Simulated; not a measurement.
# Structure of LaBi

LaBi, tetragonal, space group P4/nmm (No. 129), a = 5.950 Å and c = 3.516 Å. The picture shows the structure after relaxing cell and atoms with PBEsol.

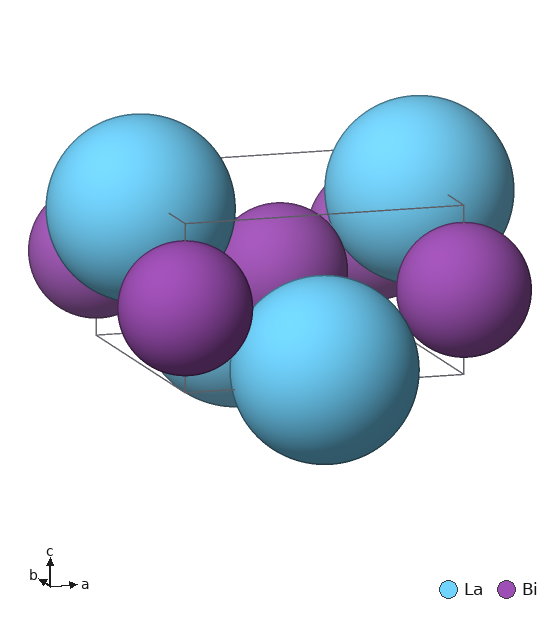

Balls are drawn so that nearest neighbours touch.

Around each La lie two La, in a straight line, 3.52 Å away. Each Bi has eight La neighbours, four at 3.32 Å and four at 3.61 Å.

With 2 formula units in a cell of 124.5 Å³ the density is 9.28 g/cm³. The structure was constructed for the calculation and doesn't come from an experiment.

The run (cell relaxation, PBEsol, LaBi, 4 atoms, k-mesh 6×6×10, cutoff 420 eV) took 14 s on 4 threads of Arm Neoverse V2, shared host.
